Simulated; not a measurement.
# Ca: candidate structures, part 3 of 4

Which of 2 starting structures gives the lowest energy for Ca? Each is relaxed alike.

DFT r2SCAN, scalar-relativistic, plane waves, PAW. Earlier steps stand in the parts before.

## Step 4: Relaxing cell and atoms (candidate A)

The input, input.yaml:

```yaml
crystal:
  lattice:
    - [1.9526067684, 1.1273380434, 3.2670722086]
    - [-1.9526067684, 1.1273380434, 3.2670722086]
    - [0.0, -2.2546760867, 3.2670722086]
  atoms:
    - { symbol: Ca, position: [0.5, 0.5, 0.5] }
basis:
  ecutwfc: 500
kpoints:
  mp_grid: { grid: [18, 18, 18] }
hamiltonian:
  xc: r2scan
scf:
  occupations: { method: gaussian, width: 0.1 }
output:
  forces: true
  stress: true
  eigenvalues: true
relax:
  adjacent_minimum: "off"
  f_tol: 0.01
  max_steps: 80
  cell: { stress_tol: 0.05 }
```

The log of the run, cut to the lines that bear on the results:

```text
Warning: RAYON_NUM_THREADS=1 ignored (pool sized by the plan → 1); use --threads N
[...]
Pseudopotentials: kind: paw
Pseudopotential: Ca, paw, valence charge 10, recommended cutoff 500 eV (meta_gga), Ca.paw
Functional definition: r2SCAN
[...]
Crystal: 1 atoms, lattice volume = 43.150 Å³
Basis set: ecut = 500 eV, 1079 PW (Γ), exchange–correlation on 120×120×120 points (64 copies of the dense FFT grid, shifted against one another)
[...]
--- Relaxed structure (3 steps of the walk, 3 accepted, 1 SCFs on fresh bases) ---
  F+E_penalty+E_count = -1821.67677241 eV   max|allowed force component| = 0.000e0 eV/Å   (the final SCF, on the basis selected at the relaxed cell)
  cell:  # Å, volume = 43.1364 Å³
    - [1.9677505973341327, 1.1360813370853142, 3.215979695556157]
    - [-1.9677505973341327, 1.1360813370853142, 3.215979695556157]
    - [-1.2356064834874035e-33, -2.272162674121411, 3.215979695573544]
  atoms:
    - { symbol: Ca, position: [0.49999999999999994, 0.49999999999999994, 0.49999999999999994] }
```

Wall time 51 s (1 thread of an x86-64 CPU, shared host); peak memory 0.78 GiB.

Step by step:

```csv
step,E - E(step 1) (eV/cell),largest force component (eV/Å),pressure (GPa),volume (Å³)
1,0.0000,0.0000,0.00,43.15
2,-0.0012,0.0000,0.00,43.15
3,-0.0018,0.0000,0.01,43.14
4,-0.0018,0.0000,0.01,43.14
```

Step 1 is the start. Step 4 repeats the geometry before it on a plane-wave basis chosen anew for that cell, so its energy need not be comparable with the rows above.

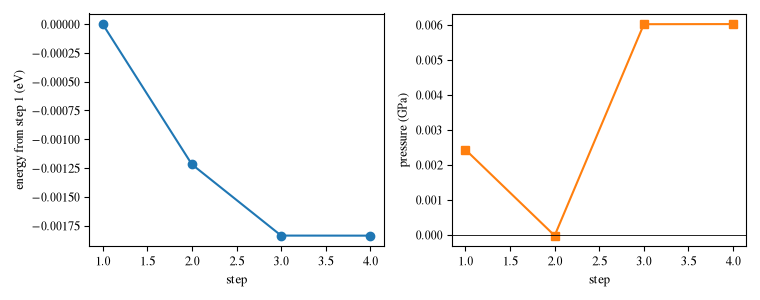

Energy and pressure along the relaxation.

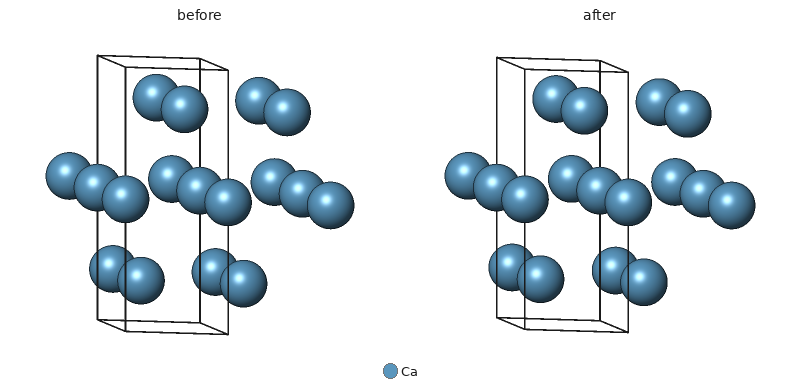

Before and after, at one scale.

Lengths and angles in the start's conventional setting:

|  | before | after | change |
| --- | --- | --- | --- |
| a (Å) | 3.905 | 3.936 | +0.8 % |
| b (Å) | 3.905 | 3.936 | +0.8 % |
| c (Å) | 9.801 | 9.648 | -1.6 % |
| volume (Å³/atom) | 43.15 | 43.14 | 0.0 % |
| shortest distance (Å) | 3.905 | 3.936 | +0.8 % |
| space group (0.01 Å) | R-3m | Fm-3m | changed |

Forces and stress were held to the start's 12 operations: a distortion of lower symmetry was not tested.

## Step 5: Candidate B: hcp type (P6_3/mmc, No. 194)

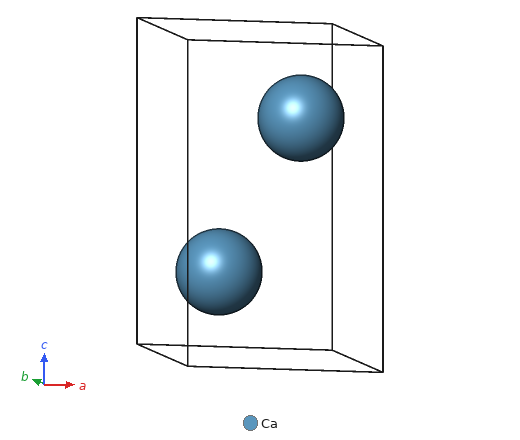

The start of candidate B, seen slightly off an axis (calcium blue); 1×1×1 cells, with atoms on the faces drawn twice.

```cif
data_structure
_symmetry_space_group_name_H-M 'P 1'
_symmetry_Int_Tables_number 1
_cell_length_a 4.0677
_cell_length_b 4.0677
_cell_length_c 6.6021
_cell_angle_alpha 90.000
_cell_angle_beta 90.000
_cell_angle_gamma 120.000
_cell_volume 94.60
loop_
_atom_site_label
_atom_site_type_symbol
_atom_site_fract_x
_atom_site_fract_y
_atom_site_fract_z
_atom_site_occupancy
Ca1 Ca 0.33333 0.66667 0.25000 1
Ca2 Ca 0.66667 0.33333 0.75000 1
```

## Step 6: A first look at the start (candidate B)

The input, input.yaml:

```yaml
crystal:
  lattice:
    - [4.0677108105, 0.0, 0.0]
    - [-2.0338554052, 3.522740897, 0.0]
    - [0.0, 0.0, 6.6021100693]
  atoms:
    - { symbol: Ca, position: [0.3333333333, 0.6666666667, 0.25] }
    - { symbol: Ca, position: [0.6666666667, 0.3333333333, 0.75] }
basis:
  ecutwfc: 500
kpoints:
  mp_grid: { grid: [6, 6, 4] }
hamiltonian:
  xc: r2scan
scf:
  occupations: { method: gaussian, width: 0.1 }
  lower_state_search: "off"
output:
  forces: true
  stress: true
  eigenvalues: true
```

The log of the run, cut to the lines that bear on the results:

```text
Warning: RAYON_NUM_THREADS=1 ignored (pool sized by the plan → 1); use --threads N
[...]
[... 3 set-up lines as earlier in the session ...]
[...]
Crystal: 2 atoms, lattice volume = 94.605 Å³
Basis set: ecut = 500 eV, 2383 PW (Γ), exchange–correlation on 120×120×200 points (64 copies of the dense FFT grid, shifted against one another)
[...]
  atom   2  Ca     0.00000000     0.00000000     0.00000000
[...]
--- Stress (GPa, compression-positive) ---
       -1.486595      -0.000000       0.000000
       -0.000000      -1.486595       0.000000
        0.000000       0.000000      -1.007284
  P = ⅓ Tr σ = -1.3268 GPa (-13.268 kbar)
--- Band table (eV; the first three rows and the last of 21) ---
  k-point 0: bands = ["-39.8377", "-39.8291", "-19.9618", "-19.8893", "-19.8893", "-19.8754", "-19.8754", "-19.8647", "0.1326", "3.3307", "3.8837", "6.7327", "6.7327", "6.7684"]
[...]
```

It took 2.8 s on 1 thread of an x86-64 CPU, shared host; peak memory 0.55 GiB.

The probe gives pressure -1.3 GPa, largest force 0.00 eV/Å, gap on this mesh none (metal). By this gap the next run takes a mesh of 15×15×8.

## Step 7: Relaxing cell and atoms (candidate B)

Edit input.yaml of step 6 so:

```diff
@@ -11,3 +11,3 @@
 kpoints:
-  mp_grid: { grid: [6, 6, 4] }
+  mp_grid: { grid: [15, 15, 8] }
 hamiltonian:
@@ -16,3 +16,2 @@
   occupations: { method: gaussian, width: 0.1 }
-  lower_state_search: "off"
 output:
@@ -21 +20,6 @@
   eigenvalues: true
+relax:
+  adjacent_minimum: "off"
+  f_tol: 0.01
+  max_steps: 80
+  cell: { stress_tol: 0.05 }
```

The log of the run:

```text
Warning: RAYON_NUM_THREADS=1 ignored (pool sized by the plan → 1); use --threads N
[... 9 set-up lines as earlier in the session ...]
Crystal: 2 atoms, lattice volume = 94.605 Å³
Basis set: ecut = 500 eV, 2383 PW (Γ), exchange–correlation on 120×120×200 points (64 copies of the dense FFT grid, shifted against one another)
Bands: 14, of which v1, the nominal top of the filled ones, is band 10 counted from 1 (9 counted from 0)
Symmetry: 24 space group operations
Space group: P63/mmc (ITA 194), of the structure as read, at distance tolerance 4.6e-5 Å
k-points: 135 of 1800
[... 7 set-up lines as earlier in the session ...]
SCF iter   1: F=—  HF=-3643.284009 eV  |F-HF|=—  |Δ(HF+E_count)|=         —  Δρ=4.53e-3  dr2=2.44e-2  dr2_τ=1.88e-3  ethr=1.77e-3  ⟨swp⟩=7.4  Hψ=12494  notcnv=0
preconditioner: auto → Kerker (q_TF=auto, 2.106 Å⁻¹)  [metal: Δε(μ)=0.034 eV  Ē_g=2.766 eV  σ=0.100 eV  W_gap=0.19  n_scr=22 (ndim 8)  ℏωp=7.6 eV  f_vac=0.000  D(μ)=2.37/eV (n_scr^D=22)]
SCF iter   2: F=—  HF=-3643.307016 eV  |F-HF|=—  |Δ(HF+E_count)|=   2.30e-2  Δρ=2.42e-3  dr2=9.16e-3  dr2_τ=1.26e-4  ethr=1.22e-4  ⟨swp⟩=3.0  Hψ=4597  notcnv=0
SCF iter   3: F=—  HF=-3643.305267 eV  |F-HF|=—  |Δ(HF+E_count)|=   1.75e-3  Δρ=6.84e-4  dr2=1.03e-3  dr2_τ=3.01e-5  ethr=4.58e-5  ⟨swp⟩=3.0  Hψ=3589  notcnv=0
SCF iter   4: F=—  HF=-3643.305100 eV  |F-HF|=—  |Δ(HF+E_count)|=   1.66e-4  Δρ=1.26e-4  dr2=1.04e-5  dr2_τ=1.90e-6  ethr=5.14e-6  ⟨swp⟩=3.0  Hψ=3248  notcnv=0
SCF iter   5: F=—  HF=-3643.305107 eV  |F-HF|=—  |Δ(HF+E_count)|=   6.62e-6  Δρ=1.80e-5  dr2=2.89e-7  dr2_τ=5.14e-8  ethr=5.22e-8  ⟨swp⟩=2.0  Hψ=3270  notcnv=0
SCF iter   6: F=-3643.305107 eV  HF=-3643.305107 eV  |F-HF|=4.16e-9  |Δ(HF+E_count)|=   4.05e-7  Δρ=4.04e-6  dr2=2.03e-8  dr2_τ=9.21e-10  ethr=5.00e-10  ⟨swp⟩=6.4  Hψ=9828  notcnv=0
SCF 1 converged in 6 iterations: F = -3643.305107 eV  dr2 = 2.03e-8
relax step   1: F+E_penalty+E_count = -3643.30510739 eV  Δ(F+E_penalty+E_count) = +0.000e0 eV  max|allowed force component| = 7.517e-18 eV/Å  Δτ_max = 0.0000 Å  P = -1.311 GPa  Ω = 94.605 Å³  (6 SCF iters, dr2 threshold 1.00e-7 eV, accepted)
Crystal: 2 atoms, lattice volume = 91.085 Å³
Basis set: ecut = 500 eV, 2321 PW (Γ), exchange–correlation on 120×120×200 points (64 copies of the dense FFT grid, shifted against one another)
[... 2 set-up lines as earlier in the session ...]
iter 1 solved again at ethr=1.76e-6 eV; its pass at ethr=3.10e-3 eV (dr2=3.52e-4 eV) is discarded
SCF iter   1: F=—  HF=-3643.291127 eV  |F-HF|=—  |Δ(HF+E_count)|=         —  Δρ=6.36e-4  dr2=3.65e-4  dr2_τ=1.88e-2  ethr=1.76e-6  ⟨swp⟩=2.3  Hψ=15927  notcnv=0
preconditioner: auto → Kerker (q_TF=auto, 2.119 Å⁻¹)  [metal: Δε(μ)=0.006 eV  Ē_g=2.722 eV  σ=0.100 eV  W_gap=0.04  n_scr=22 (ndim 8)  ℏωp=7.8 eV  f_vac=0.000  D(μ)=2.47/eV (n_scr^D=22)]
SCF iter   2: F=—  HF=-3643.328656 eV  |F-HF|=—  |Δ(HF+E_count)|=   3.75e-2  Δρ=3.29e-4  dr2=1.84e-4  dr2_τ=2.64e-5  ethr=1.76e-6  ⟨swp⟩=2.9  Hψ=3980  notcnv=0
SCF iter   3: F=—  HF=-3643.328643 eV  |F-HF|=—  |Δ(HF+E_count)|=   1.28e-5  Δρ=1.76e-4  dr2=4.70e-5  dr2_τ=2.12e-6  ethr=9.19e-7  ⟨swp⟩=2.6  Hψ=2980  notcnv=0
SCF iter   4: F=—  HF=-3643.328635 eV  |F-HF|=—  |Δ(HF+E_count)|=   8.06e-6  Δρ=9.36e-5  dr2=6.19e-6  dr2_τ=2.49e-6  ethr=2.35e-7  ⟨swp⟩=2.4  Hψ=2981  notcnv=0
SCF iter   5: F=—  HF=-3643.328639 eV  |F-HF|=—  |Δ(HF+E_count)|=   3.98e-6  Δρ=5.01e-5  dr2=1.70e-6  dr2_τ=6.96e-7  ethr=3.09e-8  ⟨swp⟩=2.6  Hψ=2870  notcnv=0
SCF iter   6: F=-3643.328641 eV  HF=-3643.328641 eV  |F-HF|=7.64e-8  |Δ(HF+E_count)|=   1.46e-6  Δρ=1.33e-5  dr2=1.16e-7  dr2_τ=4.72e-8  ethr=1.00e-9  ⟨swp⟩=2.8  Hψ=7391  notcnv=0
SCF 2 converged in 6 iterations: F = -3643.328641 eV  dr2 = 1.16e-7
relax step   2: F+E_penalty+E_count = -3643.32864090 eV  Δ(F+E_penalty+E_count) = -2.353e-2 eV  max|allowed force component| = 6.361e-18 eV/Å  Δτ_max = 0.0000 Å  P = -0.773 GPa  Ω = 91.085 Å³  energy of the carried Pulay correction = +2.771e-4 eV  (6 SCF iters, dr2 threshold 2.00e-7 eV, accepted)
Crystal: 2 atoms, lattice volume = 86.412 Å³
Basis set: ecut = 500 eV, 2189 PW (Γ), exchange–correlation on 120×120×200 points (64 copies of the dense FFT grid, shifted against one another)
iter 1 solved again at ethr=4.46e-6 eV; its pass at ethr=3.10e-3 eV (dr2=8.91e-4 eV) is discarded
SCF iter   1: F=—  HF=-3643.271228 eV  |F-HF|=—  |Δ(HF+E_count)|=         —  Δρ=9.68e-4  dr2=8.85e-4  dr2_τ=3.69e-2  ethr=4.46e-6  ⟨swp⟩=2.1  Hψ=15528  notcnv=0
preconditioner: auto → Kerker (q_TF=auto, 2.138 Å⁻¹)  [metal: Δε(μ)=0.006 eV  Ē_g=2.767 eV  σ=0.100 eV  W_gap=0.03  n_scr=22 (ndim 8)  ℏωp=8.0 eV  f_vac=0.000  D(μ)=2.41/eV (n_scr^D=22)]
SCF iter   2: F=—  HF=-3643.339832 eV  |F-HF|=—  |Δ(HF+E_count)|=   6.86e-2  Δρ=5.15e-4  dr2=4.11e-4  dr2_τ=5.31e-5  ethr=4.43e-6  ⟨swp⟩=2.7  Hψ=3900  notcnv=0
SCF iter   3: F=—  HF=-3643.339796 eV  |F-HF|=—  |Δ(HF+E_count)|=   3.65e-5  Δρ=2.66e-4  dr2=7.73e-5  dr2_τ=1.64e-5  ethr=2.05e-6  ⟨swp⟩=3.0  Hψ=3085  notcnv=0
SCF iter   4: F=—  HF=-3643.339801 eV  |F-HF|=—  |Δ(HF+E_count)|=   5.59e-6  Δρ=1.66e-4  dr2=1.86e-5  dr2_τ=7.71e-6  ethr=3.87e-7  ⟨swp⟩=3.0  Hψ=3228  notcnv=0
SCF iter   5: F=—  HF=-3643.339817 eV  |F-HF|=—  |Δ(HF+E_count)|=   1.59e-5  Δρ=6.97e-5  dr2=3.08e-6  dr2_τ=1.35e-6  ethr=9.31e-8  ⟨swp⟩=3.0  Hψ=3367  notcnv=0
SCF iter   6: F=-3643.339820 eV  HF=-3643.339820 eV  |F-HF|=2.35e-8  |Δ(HF+E_count)|=   3.29e-6  Δρ=7.18e-6  dr2=3.28e-8  dr2_τ=1.17e-8  ethr=1.00e-9  ⟨swp⟩=3.8  Hψ=9176  notcnv=0
SCF 3 converged in 6 iterations: F = -3643.339820 eV  dr2 = 3.28e-8
relax step   3: F+E_penalty+E_count = -3643.33982048 eV  Δ(F+E_penalty+E_count) = -1.118e-2 eV  max|allowed force component| = 1.214e-17 eV/Å  Δτ_max = 0.0000 Å  P = +0.090 GPa  Ω = 86.412 Å³  energy of the carried Pulay correction = +6.616e-4 eV  (6 SCF iters, dr2 threshold 2.00e-7 eV, accepted)
Crystal: 2 atoms, lattice volume = 86.852 Å³
Basis set: ecut = 500 eV, 2213 PW (Γ), exchange–correlation on 120×120×200 points (64 copies of the dense FFT grid, shifted against one another)
iter 1 solved again at ethr=3.81e-8 eV; its pass at ethr=3.10e-3 eV (dr2=7.61e-6 eV) is discarded
SCF iter   1: F=—  HF=-3643.339190 eV  |F-HF|=—  |Δ(HF+E_count)|=         —  Δρ=9.28e-5  dr2=6.35e-6  dr2_τ=3.50e-4  ethr=3.81e-8  ⟨swp⟩=3.0  Hψ=15385  notcnv=0
preconditioner: auto → Kerker (q_TF=auto, 2.136 Å⁻¹)  [metal: Δε(μ)=0.006 eV  Ē_g=2.778 eV  σ=0.100 eV  W_gap=0.03  n_scr=22 (ndim 8)  ℏωp=8.0 eV  f_vac=0.000  D(μ)=2.45/eV (n_scr^D=22)]
SCF iter   2: F=—  HF=-3643.339914 eV  |F-HF|=—  |Δ(HF+E_count)|=   7.24e-4  Δρ=4.74e-5  dr2=3.55e-6  dr2_τ=4.39e-7  ethr=3.18e-8  ⟨swp⟩=2.4  Hψ=3388  notcnv=0
SCF iter   3: F=—  HF=-3643.339914 eV  |F-HF|=—  |Δ(HF+E_count)|=   2.36e-7  Δρ=2.70e-5  dr2=1.13e-6  dr2_τ=2.73e-8  ethr=1.77e-8  ⟨swp⟩=2.5  Hψ=2959  notcnv=0
SCF iter   4: F=—  HF=-3643.339914 eV  |F-HF|=—  |Δ(HF+E_count)|=   1.71e-7  Δρ=1.37e-5  dr2=1.23e-7  dr2_τ=3.52e-8  ethr=5.64e-9  ⟨swp⟩=2.0  Hψ=3013  notcnv=0
SCF iter   5: F=-3643.339914 eV  HF=-3643.339914 eV  |F-HF|=1.22e-10  |Δ(HF+E_count)|=   3.29e-8  Δρ=7.34e-6  dr2=3.56e-8  dr2_τ=8.97e-9  ethr=2.06e-10  ⟨swp⟩=4.6  Hψ=7086  notcnv=0
SCF 4 converged in 5 iterations: F = -3643.339914 eV  dr2 = 3.56e-8
relax step   4: F+E_penalty+E_count = -3643.33991353 eV  Δ(F+E_penalty+E_count) = -9.306e-5 eV  max|allowed force component| = 1.099e-17 eV/Å  Δτ_max = 0.0000 Å  P = -0.002 GPa  Ω = 86.852 Å³  energy of the carried Pulay correction = +6.245e-4 eV  (5 SCF iters, dr2 threshold 4.12e-8 eV, accepted)
Basis set: ecut = 500 eV, 2213 PW (Γ), exchange–correlation on 120×120×192 points (64 copies of the dense FFT grid, shifted against one another)
Initial wavefunctions: pseudopotential atomic-orbital guess (no wavefunctions were taken with the density)
iter 1 solved again at ethr=5.06e-8 eV; its pass at ethr=3.10e-3 eV (dr2=1.01e-5 eV) is discarded
SCF iter   1: F=—  HF=-3643.339356 eV  |F-HF|=—  |Δ(HF+E_count)|=         —  Δρ=9.23e-5  dr2=4.73e-7  dr2_τ=2.68e-6  ethr=5.06e-8  ⟨swp⟩=3.2  Hψ=18340  notcnv=0
preconditioner: auto → Kerker (q_TF=auto, 2.136 Å⁻¹)  [metal: Δε(μ)=0.006 eV  Ē_g=2.777 eV  σ=0.100 eV  W_gap=0.03  n_scr=22 (ndim 8)  ℏωp=8.0 eV  f_vac=0.000  D(μ)=2.45/eV (n_scr^D=22)]
SCF iter   2: F=—  HF=-3643.339357 eV  |F-HF|=—  |Δ(HF+E_count)|=   1.26e-6  Δρ=4.81e-5  dr2=1.26e-7  dr2_τ=4.04e-7  ethr=2.36e-9  ⟨swp⟩=2.2  Hψ=3082  notcnv=0
SCF iter   3: F=—  HF=-3643.339357 eV  |F-HF|=—  |Δ(HF+E_count)|=   4.57e-7  Δρ=1.13e-6  dr2=4.71e-10  dr2_τ=2.57e-10  ethr=6.32e-10  ⟨swp⟩=2.6  Hψ=3381  notcnv=0
SCF iter   4: F=—  HF=-3643.339357 eV  |F-HF|=—  |Δ(HF+E_count)|=  5.93e-10  Δρ=2.76e-7  dr2=7.81e-11  dr2_τ=3.53e-12  ethr=1.00e-12  ⟨swp⟩=6.7  Hψ=9743  notcnv=0
SCF iter   5: F=-3643.339357 eV  HF=-3643.339357 eV  |F-HF|=9.09e-13  |Δ(HF+E_count)|=  5.00e-12  Δρ=6.48e-8  dr2=5.89e-12  dr2_τ=2.54e-13  ethr=1.00e-12  ⟨swp⟩=5.1  Hψ=7708  notcnv=0
SCF 5 converged in 5 iterations: F = -3643.339357 eV  dr2 = 5.89e-12
relax step   5: F+E_penalty+E_count = -3643.33935722 eV  Δ(F+E_penalty+E_count) = +5.563e-4 eV  max|allowed force component| = 6.939e-18 eV/Å  Δτ_max = 0.0000 Å  P = -0.005 GPa  Ω = 86.852 Å³  stress off target by 1.22e-2 GPa  SCF on the basis re-selected at this cell (its energy is not comparable with the rows above)  (5 SCF iters)
basis re-selected at this cell: Δ(F+E_penalty+E_count) = +5.563e-4 eV, ΔP = -0.003 GPa vs the last step (what re-selecting the basis moved, of the pressure what is left beyond the Pulay correction that the steps carried, after the strain that the cell walked since its last selection, with what the two solves' SCF thresholds leave and, on support functions, any second-order correction that the steps lacked; it is no measure of the basis error at this ecutwfc). The dense FFT grid was sized anew with the basis: this SCF ran on 30×30×48 points, the steps before it on 30×30×50, so part of this shift can come from that change (see relax.cell in the input reference). This SCF's stress stands 1.22e-2 GPa from its target on what of the cell is left free (relax.cell.stress_tol is 5.00e-2 GPa) and its largest allowed force component is 6.94e-18 eV/Å (relax.f_tol is 1.00e-2 eV/Å): within both
SCF converged after 5 iterations
Free energy (F): -3643.339357 eV
Harris-Foulkes:  -3643.339357 eV  (|F-HF|=9.09e-13)
Internal energy: -3643.327096 eV  (E = F + TS)
E sigma→0 (E₀):  -3643.333227 eV
Entropy (-TS):   -0.012261 eV (-6.131 meV/atom)
Fermi energy:    4.853221 eV
--- Per-component energies (eV) ---
  E_band       = -372.654116
  E_kinetic    = 549.676820
  E_local      = -1710.246926  (includes V_loc(G=0)·N_el)
  E_nonlocal   = 126.262649
  E_hartree    = 571.483308
  E_xc         = -269.534130
  E_vxc        = -382.183936  (∫ρ·V_xc dr)
  E_paw        = -1727.329903  (= ΣΔE_a)
  E_vpaw       = -122.287607  (= ΣTr[D̂ρ^β])
  E_aug_tail   = -0.000008  (compensation charges beyond the density's cutoff)
  E_vtau       = 23.158279  (kinetic-family band-sum trace: ∫τ·v_τ [+ j·A + Jᵃ·Aᵃ] dr)
  E_ewald      = -1183.197575
  E_core_change = -0.441331  (= ΣΔE_core)
  E_smearing   = -0.012261  (= −TS)
  E_closure    = -0.000000  (closes the sum)
  Σ components = -3643.339357   (vs F -3643.339357, Δ=0.00e0)
--- Forces (eV/Å), atoms counted from 1 ---
  atom   1  Ca    -0.00000000    -0.00000000     0.00000000
  atom   2  Ca     0.00000000     0.00000000     0.00000000
  max |Σ_I F_I| component: 0.00e0 eV/Å
--- Stress (GPa, compression-positive) ---
       -0.012247       0.000000       0.000000
       -0.000000      -0.012247       0.000000
        0.000000       0.000000       0.008559
  P = ⅓ Tr σ = -0.0053 GPa (-0.053 kbar)
--- Band table (eV; the first three rows and the last of 135) ---
  k-point 0: bands = ["-39.0744", "-39.0621", "-19.2257", "-19.1220", "-19.1220", "-19.1044", "-19.1044", "-19.0959", "0.5325", "3.8157", "4.4404", "7.3962", "7.4144", "7.4144"]
  k-point 1: bands = ["-39.0739", "-39.0626", "-19.2209", "-19.1213", "-19.1213", "-19.1051", "-19.1051", "-19.1010", "0.6012", "3.3793", "4.8480", "7.3256", "7.3944", "7.3944"]
  k-point 2: bands = ["-39.0726", "-39.0639", "-19.2070", "-19.1194", "-19.1194", "-19.1152", "-19.1070", "-19.1070", "0.8048", "2.7413", "5.4112", "7.1212", "7.3640", "7.3640"]
  k-point 134: bands = ["-39.0586", "-39.0586", "-19.2062", "-19.2062", "-19.1836", "-19.1836", "-19.1231", "-19.1231", "4.9678", "4.9678", "5.1840", "5.1840", "5.4776", "5.4776"]
--- Relaxed structure (4 steps of the walk, 4 accepted, 1 SCFs on fresh bases) ---
  F+E_penalty+E_count = -3643.33935722 eV   max|allowed force component| = 6.939e-18 eV/Å   (the final SCF, on the basis selected at the relaxed cell)
  cell:  # Å, volume = 86.8518 Å³
    - [3.9386622300717815, -2.7951716491799913e-11, 1.1462027666731148e-34]
    - [-1.969331115011684, 3.4109815481824075, -1.0499508520894308e-33]
    - [7.441391170083652e-34, -1.860347792520913e-33, 6.4647379114688786]
  atoms:
    - { symbol: Ca, position: [0.3333333333333333, 0.6666666666666666, 0.24999999999999997] }
    - { symbol: Ca, position: [0.6666666666666666, 0.33333333333333337, 0.7499999999999999] }
```

Wall time 51 s (1 thread of an x86-64 CPU, shared host); peak memory 0.74 GiB.

The steps of the relaxation:

```
step  energy from step 1 (eV/cell)  largest force component (eV/Å)  pressure (GPa)  volume (Å³)
   1                        0.0000                          0.0000           -1.31        94.60
   2                       -0.0235                          0.0000           -0.77        91.08
   3                       -0.0347                          0.0000            0.09        86.41
   4                       -0.0348                          0.0000            0.00        86.85
   5                       -0.0342                          0.0000           -0.01        86.85
```

Step 1 is the start. Step 5 repeats the geometry before it on a plane-wave basis chosen anew for that cell, so its energy need not be comparable with the rows above.

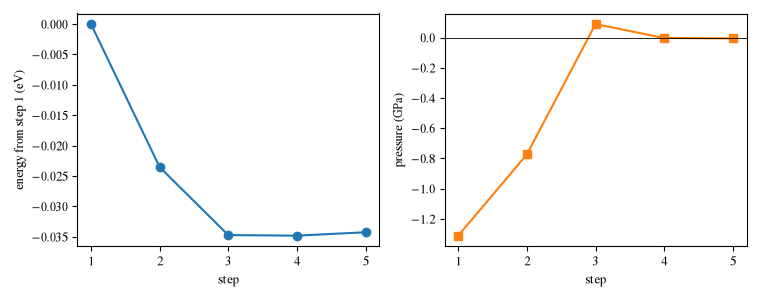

Energy and pressure along the relaxation.

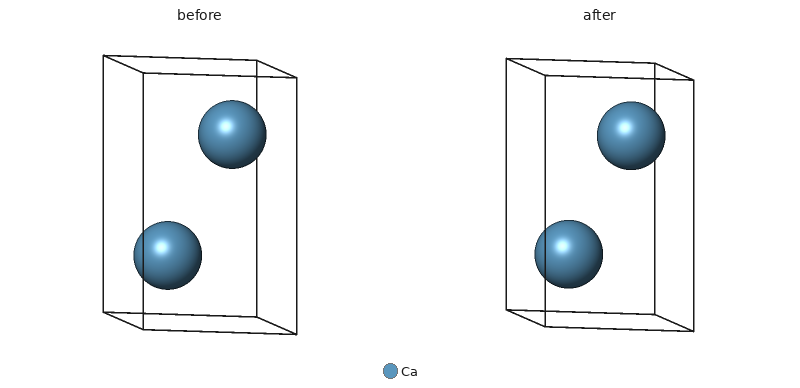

The structure before (left) and after (right) the relaxation, drawn at the same scale.

|  | before | after | change |
| --- | --- | --- | --- |
| a (Å) | 4.068 | 3.939 | -3.2 % |
| b (Å) | 4.068 | 3.939 | -3.2 % |
| c (Å) | 6.602 | 6.465 | -2.1 % |
| volume (Å³/atom) | 47.30 | 43.43 | -8.2 % |
| shortest distance (Å) | 4.051 | 3.939 | -2.8 % |
| space group (0.01 Å) | P6_3/mmc | P6_3/mmc | same |

Forces and stress were held to the start's 24 operations: a distortion of lower symmetry was not tested.

[end of part 3 of 4]
